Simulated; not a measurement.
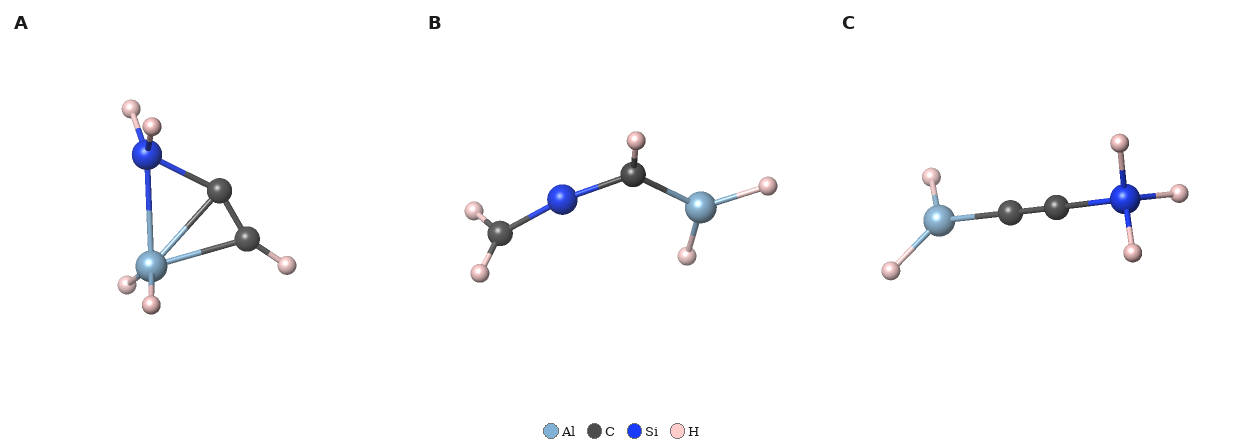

3 stationary structures of one formula. Geometries: PBE-D4/def2-SVP. Electronic energies: PBE-D4/def2-SVP, without zero-point energy. No frequency run is at hand to confirm each as a minimum. Each is one conformer, not always the lowest.

**Which is lowest in energy, and by how much?**

C is lowest; A lies 0.197 eV above it, B lies 1.088 eV above it.

Timing: 3 timed runs behind this (inputs of 9 atoms) took 14 to 30 s of wall time each, on 2 threads of Arm Neoverse V2. The hosts were shared, and the program was a development build.
